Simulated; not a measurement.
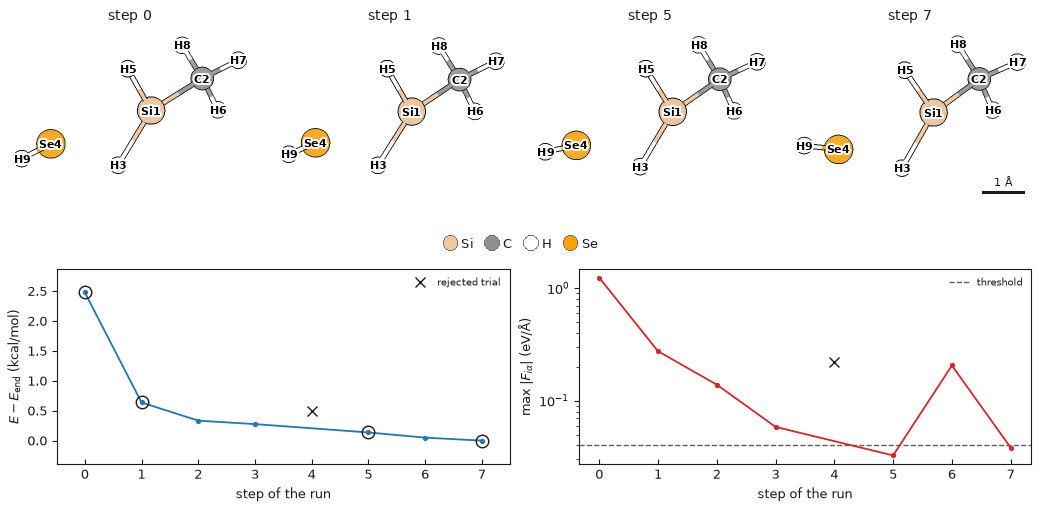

Frames of a constrained relaxation of CH₆SeSi, marked on the history of the run. Style: ball-and-stick. Shown from a free direction.

The reaction that was planned forms Si1–H3, Si1–Se4 and breaks H3–Se4 (atoms numbered from 1 in input order).

These are results of an electronic-structure code, RKS PBE0-D4/def2-SVP, not measurements.

Input file:
```yaml
crystal:
  periodic: [false, false, false]
  atoms:
    - {symbol: Si, position_ang: [-0.668000, -0.248200, 0.298300]}
    - {symbol: C, position_ang: [1.015600, -1.089500, 0.469300]}
    - {symbol: H, position_ang: [-1.218100, 0.221300, -1.080400]}
    - {symbol: Se, position_ang: [-0.412700, 2.010100, -1.479800]}
    - {symbol: H, position_ang: [-1.068300, 0.434200, 1.525000]}
    - {symbol: H, position_ang: [1.319800, -1.551600, -0.466600]}
    - {symbol: H, position_ang: [0.994700, -1.863200, 1.234000]}
    - {symbol: H, position_ang: [1.783500, -0.368600, 0.744700]}
    - {symbol: H, position_ang: [-1.746600, 2.455500, -1.244500]}
basis:
  gaussian: {orbitals: def2-SVP}
hamiltonian: {xc: pbe0, dispersion: d4}
relax: {f_tol: 0.04, max_steps: 150, escape_saddle: false, constraints: [{distance: [0, 2]}, {distance: [0, 3]}, {distance: [2, 3]}]}
```

Run as
```bash
dft run in.yaml --threads 4 --pin off --events-out ev --progress --plain --max-ram 9574MiB
```

> Describe the path.

Over 6 accepted moves (7 points after the start) the energy falls by 2.48 kcal/mol. Largest force component: 1.2 eV/Å at the start, 0.038 eV/Å at the end. The line search rejected the trial step at point 4 of the run. The forces were under the threshold at step 5, but the run went on from there. The largest move after the best rigid fit is that of H9, 0.32 Å. By element the largest moves are H 0.32 Å, Se 0.24 Å, Si 0.10 Å, C 0.07 Å. Among the contacts that change: Se4–H9 1.426 → 1.470 Å, Si1–H5 1.460 → 1.497 Å, Si1–C2 1.890 → 1.875 Å, C2–H6 1.087 → 1.100 Å. Bond angles that change, for instance: H3–Si1–H5 120.4° → 118.1°, Si1–C2–H7 111.3° → 109.1°. From step 0 to 1: H9 moves most (0.19 Å), energy −1.84 kcal/mol. From step 1 to 5: H9 moves most (0.10 Å), energy −0.50 kcal/mol. From step 5 to 7: H9 moves most (0.16 Å), energy −0.14 kcal/mol.

```csv
step,"E − E(0), kcal/mol","largest force component, eV/Å",note
0,0.00,1.2420,
1,-1.84,0.2751,
2,-2.14,0.1388,
3,-2.20,0.0584,
4,-1.99,0.2204,rejected
5,-2.34,0.0326,
6,-2.43,0.2056,
7,-2.48,0.0382,
```

The PBE0-D4/def2-SVP run behind this (9 atoms in its input) took 16 s (wall time) on 4 threads of AMD EPYC 7R43. The host was shared with other jobs. The program was a development build.
